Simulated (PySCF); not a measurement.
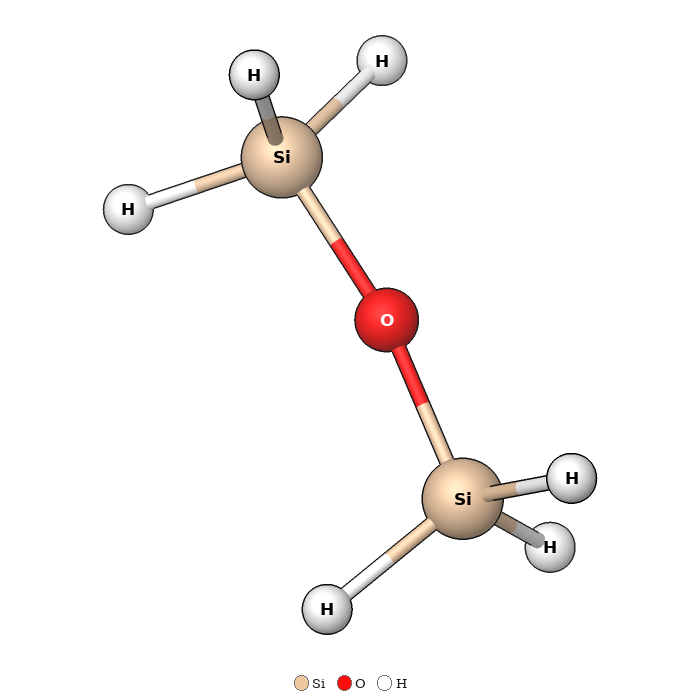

The computed structure is the end point of a GFN2-xTB optimisation. No frequency run is at hand to confirm it as a minimum. Method: PBE0/def2-SVPD, gas phase (PySCF 2.14.0). Excitations: vertical, linear response.

Question: Estimate the lowest vertical singlet excitation.

Answer: 6.95 eV.

Question: What is the brightest of the 6 lowest singlets?

Answer: 8.17 eV.

Question: What is the dipole moment?

Answer: 0.14 D.

Question: Give the HOMO energy (Kohn–Sham orbital) at this level.

Answer: −8.53 eV.

The geometry is semi-empirical. Around Si such bond lengths and angles can be off by a tenth of an ångström or more and by several degrees, and values that hang on the shape move with them.

Time and hardware: the TDDFT PBE0/def2-SVPD run behind this (9 atoms in its input) took 13 s of wall time on one thread (processor not recorded).
